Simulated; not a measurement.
# Geometry relaxation of GeH$_{3}$

System: GeH$_{3}$, multiplicity 2.
Method: PBE0/def2-SVP, UKS.

Figures and captions count atoms from 1; the log counts them from 0 in places.

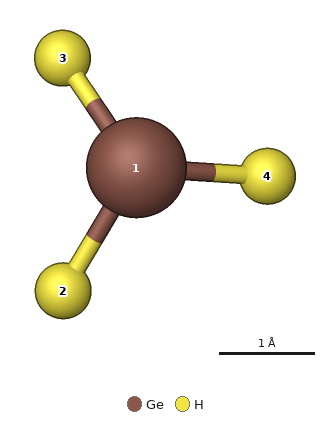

*The structure as given in the input (ball-and-stick view, seen on its broad side; atoms are numbered from 1 in the order of the input). Sticks mark near contacts.*

Bond lengths as drawn: Ge–H 1.54 Å.

The input:
```yaml
basis:
  gaussian: {orbitals: def2-SVP}
crystal:
  periodic: [false, false, false]
  atoms:
    - symbol: Ge
      position_ang: [0.048900, 0.786100, -0.183400]
    - symbol: H
      position_ang: [-0.601100, 1.019700, -1.562200]
    - symbol: H
      position_ang: [-0.799800, 1.566200, 0.840700]
    - symbol: H
      position_ang: [1.452500, 1.413700, -0.210300]
magnetization: {spin_polarized: true, initial_magnetization: 1}
hamiltonian: {xc: pbe0}
relax: {}
```

Launch command:
```bash
dft run input.yaml --threads 1 --pin off --max-ram 3480MiB --events-out events.jsonl --progress --plain --runs-dir runs
```

What the program printed:
```
The last accepted step is kept in runs//last_step.txt (removed where the run ends without a failure and the disk answers)
Functional definition: PBE0
  name "PBE0"
  parameter a = 0.25
  parameter kappa = 0.804
  parameter beta = 0.06672455060314922
  exchange = (1 - a)*pbe_x(kappa = kappa, mu = beta*pi^2/3) + a*exact_x
  correlation = pbe_c(beta = beta)
511 factors; integrals over basis functions are off by at most 2.8e-4 eV
mean field evaluation 1: about -56550.8484 eV, gradient 9.0e0 eV
mean field evaluation 2: about -56551.0261 eV, gradient 7.4e0 eV
mean field evaluation 4: about -56551.1425 eV, gradient 1.8e-1 eV
mean field evaluation 8: about -56551.1448 eV, gradient 5.4e-3 eV
mean field -56551.14478855 eV, -2078.2162392366 hartree, gradient 3.0e-6 eV, S^2 0.751600; 0 other end points of the search recorded, 0 dependent functions left out
the calculation of the forces begins
reference -56551.14480938 eV, -2078.2162400020 hartree; 18, 17 occupied and 29, 30 virtual orbitals, 511 factors
relax step   1: F+E_penalty+E_count = -56551.14478855 eV  Δ(F+E_penalty+E_count) = +0.000e0 eV  max|allowed force component| = 4.120e-1 eV/Å  Δτ_max = 0.0000 Å  (24 SCF iters, accepted)
these checks for a lower state are left out or cut short: starts, cluster_reference, orbital_swaps, neighbouring_geometries, increment
511 factors; integrals over basis functions are off by at most 3.0e-4 eV
mean field evaluation 16: about -56551.1656 eV, gradient 3.2e-2 eV
mean field -56551.16714634 eV, -2078.2170608701 hartree, gradient 4.9e-5 eV, S^2 0.751918; 0 other end points of the search recorded, 0 dependent functions left out
the calculation of the forces begins
reference -56551.16716733 eV, -2078.2170616416 hartree; 18, 17 occupied and 29, 30 virtual orbitals, 511 factors
relax step   2: F+E_penalty+E_count = -56551.16714634 eV  Δ(F+E_penalty+E_count) = -2.236e-2 eV  max|allowed force component| = 1.829e-1 eV/Å  Δτ_max = 0.0901 Å  (23 SCF iters, accepted)
these checks for a lower state are left out or cut short: starts, cluster_reference, orbital_swaps, neighbouring_geometries, increment
511 factors; integrals over basis functions are off by at most 3.0e-4 eV
mean field -56551.17287924 eV, -2078.2172715503 hartree, gradient 2.1e-5 eV, S^2 0.751812; 0 other end points of the search recorded, 0 dependent functions left out
the calculation of the forces begins
reference -56551.17290019 eV, -2078.2172723201 hartree; 18, 17 occupied and 29, 30 virtual orbitals, 511 factors
relax step   3: F+E_penalty+E_count = -56551.17287924 eV  Δ(F+E_penalty+E_count) = -5.733e-3 eV  max|allowed force component| = 4.323e-2 eV/Å  Δτ_max = 0.0227 Å  (25 SCF iters, accepted)
these checks for a lower state are left out or cut short: starts, cluster_reference, orbital_swaps, neighbouring_geometries, increment
511 factors; integrals over basis functions are off by at most 2.9e-4 eV
mean field -56551.17295858 eV, -2078.2172744660 hartree, gradient 2.4e-5 eV, S^2 0.751837; 0 other end points of the search recorded, 0 dependent functions left out
the calculation of the forces begins
reference -56551.17297954 eV, -2078.2172752363 hartree; 18, 17 occupied and 29, 30 virtual orbitals, 511 factors
relax step   4: F+E_penalty+E_count = -56551.17295858 eV  Δ(F+E_penalty+E_count) = -7.934e-5 eV  max|allowed force component| = 3.591e-2 eV/Å  Δτ_max = 0.0041 Å  (23 SCF iters, accepted)
these checks for a lower state are left out or cut short: starts, cluster_reference, orbital_swaps, neighbouring_geometries, increment
511 factors; integrals over basis functions are off by at most 2.9e-4 eV
mean field evaluation 32: about -56551.1730 eV, gradient 1.0e-1 eV
mean field -56551.17305647 eV, -2078.2172780635 hartree, gradient 6.6e-5 eV, S^2 0.751822; 0 other end points of the search recorded, 0 dependent functions left out
the calculation of the forces begins
reference -56551.17307742 eV, -2078.2172788335 hartree; 18, 17 occupied and 29, 30 virtual orbitals, 511 factors
relax step   5: F+E_penalty+E_count = -56551.17305647 eV  Δ(F+E_penalty+E_count) = -9.789e-5 eV  max|allowed force component| = 4.018e-4 eV/Å  Δτ_max = 0.0027 Å  (20 SCF iters, accepted)
```

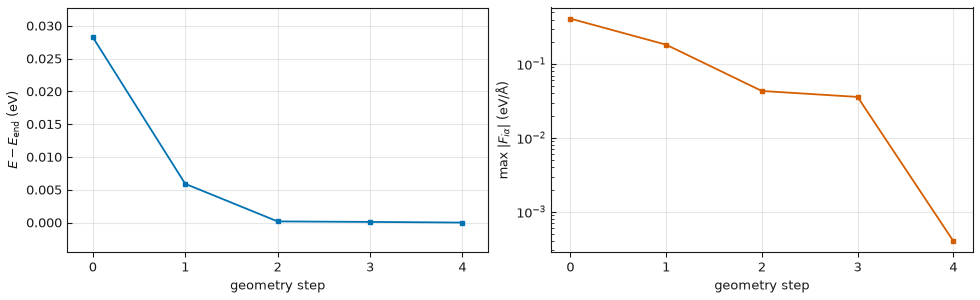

*Progress of the relaxation, step by step (the first geometry is step 0 here and step 1 in the log).*

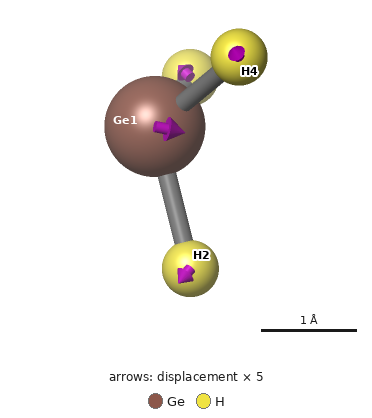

*The starting structure with the displacements as pink arrows, magnified 5 times (ball-and-stick view, seen at an oblique angle). The two geometries are laid on each other by the best rigid fit.*

The energy falls by 0.028 eV in 4 geometry steps. The largest force component goes from 0.41 to 0.0004 eV/Å. Ge1 moves most after the best rigid fit: 0.069 Å. By element the largest moves are Ge 0.069 Å, H 0.044 Å. Among the angles that change: H2–Ge1–H3 106.6° → 111.1°, H2–Ge1–H4 107.9° → 111.1°. (Atoms are counted from 1 in the order of the input.)

```
511 factors; integrals over basis functions are off by at most 2.9e-4 eV
mean field -56551.17305647 eV, -2078.2172780635 hartree, gradient 6.6e-5 eV, S^2 0.751822; 1 other end points of the search recorded, 0 dependent functions left out
the calculation of the forces begins
reference -56551.17307742 eV, -2078.2172788335 hartree; 18, 17 occupied and 29, 30 virtual orbitals, 511 factors
Total energy: -56551.17307742 eV, -2078.2172788335 hartree
Atom 0 at     0.039259     0.852340    -0.199372 Å, force    -0.000298    -0.000402     0.000058 eV/Å
Atom 1 at    -0.608490     0.988282    -1.591898 Å, force     0.000044     0.000126     0.000112 eV/Å
Atom 2 at    -0.812781     1.550402     0.879483 Å, force     0.000059     0.000071    -0.000139 eV/Å
Atom 3 at     1.482512     1.394675    -0.203413 Å, force     0.000194     0.000204    -0.000031 eV/Å
Dipole moment:    -0.000058     0.001546    -0.000359 e Å
```

Trajectory as extended XYZ (Å, eV, eV/Å), 5 frames, from step=1 to step=5:
```
4
Properties=species:S:1:pos:R:3:forces:R:3 step=1 energy=-56551.14479
Ge    0.0489    0.7861   -0.1834   -0.1262   0.4120  -0.1069
H    -0.6011    1.0197   -1.5622   -0.0276  -0.1881  -0.1105
H    -0.7998    1.5662    0.8407   -0.0524  -0.1216   0.1768
H     1.4525    1.4137   -0.2103    0.2061  -0.1022   0.0407
4
Properties=species:S:1:pos:R:3:forces:R:3 step=2 energy=-56551.16715
Ge    0.0365    0.8729   -0.2043   -0.0030  -0.0256   0.0053
H    -0.6135    0.9765   -1.6097    0.0737   0.0537   0.1829
H    -0.8209    1.5472    0.8996    0.1028  -0.0274  -0.1739
H     1.4984    1.3891   -0.2008   -0.1735  -0.0008  -0.0143
4
Properties=species:S:1:pos:R:3:forces:R:3 step=3 energy=-56551.17288
Ge    0.0395    0.8510   -0.1990   -0.0138   0.0362  -0.0097
H    -0.6094    0.9882   -1.5942    0.0200  -0.0036   0.0432
H    -0.8140    1.5513    0.8814    0.0262  -0.0210  -0.0335
H     1.4844    1.3952   -0.2034   -0.0324  -0.0116   0.0000
4
Properties=species:S:1:pos:R:3:forces:R:3 step=4 energy=-56551.17296
Ge    0.0391    0.8550   -0.2000    0.0071  -0.0359   0.0089
H    -0.6082    0.9876   -1.5909   -0.0119   0.0067  -0.0267
H    -0.8124    1.5494    0.8789   -0.0156   0.0171   0.0189
H     1.4820    1.3938   -0.2033    0.0204   0.0121  -0.0011
4
Properties=species:S:1:pos:R:3:forces:R:3 step=5 energy=-56551.17306
Ge    0.0393    0.8523   -0.1994   -0.0003  -0.0004   0.0001
H    -0.6085    0.9883   -1.5919    0.0000   0.0001   0.0001
H    -0.8128    1.5504    0.8795    0.0001   0.0001  -0.0001
H     1.4825    1.3947   -0.2034    0.0002   0.0002   0.0000
```

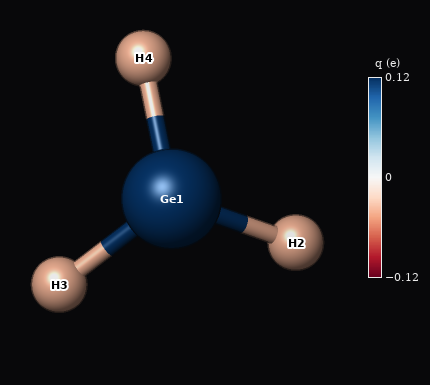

*Mulliken charges, as the colour of each atom (ball-and-stick view, seen on its broad side; atoms are numbered from 1 in the order of the input).*

By element: Ge +0.12 and H −0.04 e.

Key numbers:

| quantity | value |
| --- | --- |
| outcome | converged |
| total energy | −2078.217279 hartree |
| basis functions | 47 |
| largest force | 0.001 eV/Å |
| ⟨S²⟩ | 0.752 |
| SCF solution under orbital rotations | stable |
| dipole moment | 0.01 D |
| hardware | 1 thread of Arm Neoverse V2, 24 GiB of memory available, shared host |
| wall time | 6 s |
| peak memory | 0.11 GiB |
